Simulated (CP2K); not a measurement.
# C2H6OSi2 (SMILES [SiH3]C1=CO[SiH2]1) at PM6

Aim: the vertical electron affinity of C2H6OSi2 at PM6, from 2 runs. 

The results are computed with CP2K 2026.2.

2 further runs of the same task are left out: 1 that didn't finish, 1 set aside as unsound or not needed.

**1. The molecule**

C2H6OSi2 has 11 atoms, charge 0, and is taken as a singlet. As SMILES, `[SiH3]C1=CO[SiH2]1`. Geometry: relaxed at GFN2-xTB.

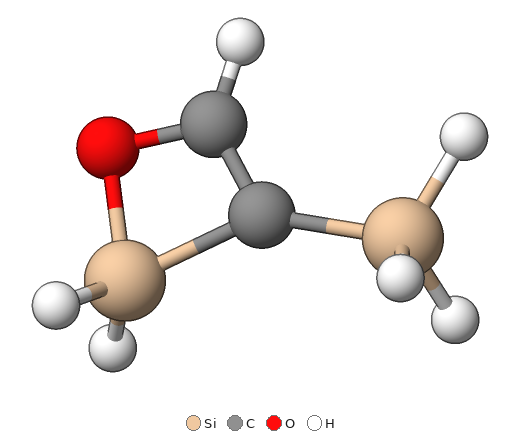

Viewed from a chosen angle; silicon light orange, carbon grey, oxygen red, hydrogen white.

**2. A single-point energy at PM6**

molecule.pdb reads:

```
HETATM    1 Si   MOL A   1      -1.822   0.296  -0.417  1.00  0.00          SI
HETATM    2 C    MOL A   1      -0.043   0.042   0.069  1.00  0.00           C
HETATM    3 C    MOL A   1       0.606   0.378   1.193  1.00  0.00           C
HETATM    4 O    MOL A   1       1.919  -0.022   1.081  1.00  0.00           O
HETATM    5 Si   MOL A   1       1.641  -0.653  -0.479  1.00  0.00          SI
HETATM    6 H    MOL A   1      -2.538   0.971   0.668  1.00  0.00           H
HETATM    7 H    MOL A   1      -1.884   1.113  -1.633  1.00  0.00           H
HETATM    8 H    MOL A   1      -2.445  -1.005  -0.686  1.00  0.00           H
HETATM    9 H    MOL A   1       0.312   0.869   2.106  1.00  0.00           H
HETATM   10 H    MOL A   1       2.418   0.101  -1.447  1.00  0.00           H
HETATM   11 H    MOL A   1       1.836  -2.092  -0.456  1.00  0.00           H
END
```

qs.inp reads:

```
&GLOBAL
  PROJECT qs
  RUN_TYPE ENERGY
  PRINT_LEVEL MEDIUM
&END GLOBAL
&FORCE_EVAL
  METHOD QUICKSTEP
  &DFT
    &QS
      METHOD PM6
      EPS_DEFAULT 1.0E-10
      &SE
        &COULOMB
          CUTOFF [angstrom] 50
          RC_RANGE [angstrom] 0
        &END COULOMB
        &EXCHANGE
          CUTOFF [angstrom] 50
          RC_RANGE [angstrom] 0
        &END EXCHANGE
      &END SE
    &END QS
    # no periodic images
    &POISSON
      PERIODIC NONE
      POISSON_SOLVER ANALYTIC
    &END POISSON
    # self-consistent field
    &SCF
      SCF_GUESS ATOMIC
      EPS_SCF 1.0E-07
      MAX_SCF 150
      ADDED_MOS 2
      &DIAGONALIZATION
        ALGORITHM STANDARD
      &END DIAGONALIZATION
      &MIXING
        METHOD DIRECT_P_MIXING
        ALPHA 0.4
      &END MIXING
    &END SCF
    # extra output
    &PRINT
      &MOMENTS
        PERIODIC F
        REFERENCE COM
        MAX_MOMENT 1
      &END MOMENTS
      &MO ON
        ENERGIES T
        OCCUPATION_NUMBERS T
        NDIGITS 6
        &EACH
          QS_SCF 0
        &END EACH
        ADD_LAST NUMERIC
      &END MO
      &HIRSHFELD OFF
      &END HIRSHFELD
    &END PRINT
  &END DFT
  &SUBSYS
    &CELL
      ABC 15 13.2 13.7
      PERIODIC NONE
    &END CELL
    &TOPOLOGY
      COORD_FILE_NAME molecule.pdb
      COORD_FILE_FORMAT PDB
      CONN_FILE_FORMAT OFF
      &CENTER_COORDINATES
      &END CENTER_COORDINATES
    &END TOPOLOGY
  &END SUBSYS
&END FORCE_EVAL
```

The run is started by

```sh
$ OMP_NUM_THREADS=1 cp2k.psmp -i qs.inp > qs.out 2>&1
```

The program printed:

```text
CP2K| version string:                                       CP2K version 2026.2
[...]
 GLOBAL| Method name                                                        CP2K
[...]
 GLOBAL| Run type                                                         ENERGY
[...]
                             - Atoms:                                         11
[...]
                             - Spherical basis functions:                     36
[...]
 Number of electrons:                                                         28
[...]
     1 P_Mix/Diag. 0.40E+00    0.0     0.73995928       -21.1814325759 -2.12E+01
[...]
    20 DIIS/Diag.  0.26E-07    0.0     0.00000007       -28.0542942993 -3.55E-14
  *** SCF run converged in    20 steps ***
  Core-core repulsion energy [eV]:                           1748.06391736206729
  Core Hamiltonian energy [eV]:                             -1219.13049947023819
  Two-electron integral energy [eV]:                        -2584.65917778805806
  Electronic energy [eV]:                                   -2511.46008836426745
  Total energy [eV]:                                         -763.39617100220016
  Atomic reference energy [eV]:                               762.22897390509502
  Heat of formation [kcal/mol]:                               -26.91620661961093
[...]
 SE_DIPOLE| Moment [Debye]          0.09039681       0.14246845       0.37366585
 SE_DIPOLE| Derivative [a.u.]       0.00000000       0.00000000       0.00000000
 ENERGY| Total FORCE_EVAL ( QS ) energy [hartree]            -28.054294299268719
[...]
```

Run time: 0.42 s. Hardware: 1 thread of Arm Neoverse N1, shared host; peak memory 0.14 GiB.

**3. The doublet anion, same level**

molecule.pdb is that of step 2.

mol.inp reads:

```
&FORCE_EVAL
    METHOD Quickstep
    &DFT
        CHARGE -1
        MULTIPLICITY 2
        UKS T
        &QS
            METHOD PM6
            EPS_DEFAULT 1.0E-10
            &SE
                &COULOMB
                    CUTOFF [angstrom] 50
                    RC_RANGE [angstrom] 0
                &END COULOMB
                &EXCHANGE
                    CUTOFF [angstrom] 50
                    RC_RANGE [angstrom] 0
                &END EXCHANGE
            &END SE
        &END QS
        &POISSON
            PERIODIC NONE
            POISSON_SOLVER ANALYTIC
        &END POISSON
        &SCF
            SCF_GUESS ATOMIC
            EPS_SCF 1.0E-07
            MAX_SCF 80
            ADDED_MOS 8
            &DIAGONALIZATION
                ALGORITHM STANDARD
            &END DIAGONALIZATION
            &MIXING
                METHOD DIRECT_P_MIXING
                ALPHA 0.4
            &END MIXING
        &END SCF
        &PRINT
            &MOMENTS
                PERIODIC F
                REFERENCE COM
                MAX_MOMENT 1
            &END MOMENTS
            &MO ON
                ENERGIES T
                OCCUPATION_NUMBERS T
                NDIGITS 6
                &EACH
                    QS_SCF 0
                &END EACH
                ADD_LAST NUMERIC
            &END MO
            &HIRSHFELD OFF
            &END HIRSHFELD
        &END PRINT
    &END DFT
    &SUBSYS
        &CELL
            ABC 15 13.2 13.7
            PERIODIC NONE
        &END CELL
        &TOPOLOGY
            COORD_FILE_NAME molecule.pdb
            COORD_FILE_FORMAT PDB
            CONN_FILE_FORMAT OFF
            &CENTER_COORDINATES
            &END CENTER_COORDINATES
        &END TOPOLOGY
    &END SUBSYS
&END FORCE_EVAL

&GLOBAL
    PROJECT_NAME mol
    RUN_TYPE ENERGY
    PRINT_LEVEL MEDIUM
&END GLOBAL
```

The run is started by

```sh
$ OMP_NUM_THREADS=1 cp2k.psmp mol.inp > mol.out
```

The program printed:

```text
CP2K| version string:                                       CP2K version 2026.2
[...]
 GLOBAL| Method name                                                        CP2K
[...]
 GLOBAL| Run type                                                         ENERGY
[...]
                             - Atoms:                                         11
[...]
                             - Spherical basis functions:                     36
[...]
 Number of electrons:                                                         15
[...]
     1 P_Mix/Diag. 0.40E+00    0.0     0.37536009       -21.2893096193 -2.13E+01
[...]
    64 DIIS/Diag.  0.96E-07    0.0     0.00000010       -28.0694296469 -7.11E-14
  *** SCF run converged in    64 steps ***
  Core-core repulsion energy [eV]:                           1748.06391736206729
  Core Hamiltonian energy [eV]:                             -1241.33358677000024
  Two-electron integral energy [eV]:                        -2541.07671069567414
  Electronic energy [eV]:                                   -2511.87194211783708
  Total energy [eV]:                                         -763.80802475577002
  Atomic reference energy [eV]:                               762.22897390509502
  Heat of formation [kcal/mol]:                               -36.41378055604861
[...]
 SE_DIPOLE| Moment [Debye]          4.95904326      -2.44326659      -2.48390854
 SE_DIPOLE| Derivative [a.u.]       0.00000000       0.00000000       0.00000000
 ENERGY| Total FORCE_EVAL ( QS ) energy [hartree]            -28.069429646876948
[...]
```

It took 0.64 s on 1 thread of Arm Neoverse N1, shared host; peak memory 0.14 GiB.

**4. Summary of results**

Level: PM6.

| quantity | value |
| --- | --- |
| singlet C2H6OSi2: total energy | -28.05429 Eh |
| singlet C2H6OSi2: dipole moment | 0.41 D |
| singlet C2H6OSi2: HOMO energy | -9.69 eV |
| singlet C2H6OSi2: LUMO energy | -0.16 eV |
| singlet C2H6OSi2: HOMO–LUMO gap | 9.54 eV |
| singlet C2H6OSi2: heat of formation | -26.9 kcal/mol |
| doublet anion: total energy | -28.06943 Eh |
| doublet anion: HOMO energy (highest over α and β) | -0.67 eV |
| doublet anion: LUMO energy (lowest over α and β) | 3.80 eV |
| doublet anion: heat of formation | -36.4 kcal/mol |
| vertical electron affinity (to the doublet anion) | 0.412 eV |

At fixed nuclei the extra electron is bound by 0.41 eV (39.7 kJ/mol). A minimal valence basis can't be trusted even for the sign of an electron affinity.
